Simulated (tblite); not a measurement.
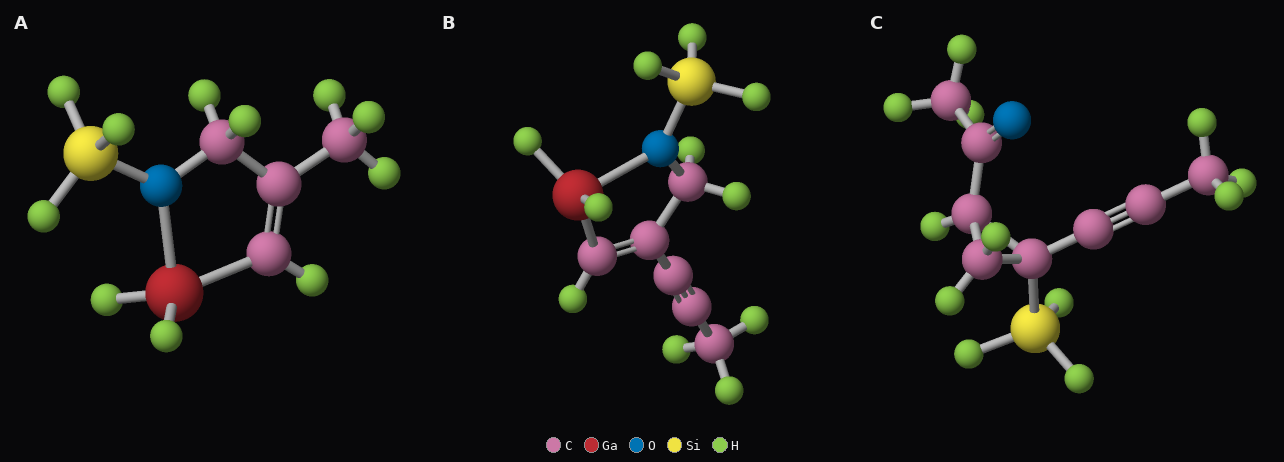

Source: calculation with tblite.

**Match each picture to its SMILES.**
(1) CC1=[CH][GaH2-][O+]([SiH3])C1
(2) CC#CC1=[CH][GaH2-][O+]([SiH3])C1
(3) CC#C[C@@]1([SiH3])C[C@H]1C(C)=O

A is (1), B is (2), C is (3).

Timing: 3 timed runs behind this (inputs of 18 to 22 atoms) took 1.1 to 1.8 s of wall time each, on one thread of Arm Neoverse N1. The hosts were shared with other jobs, which can slow a run.
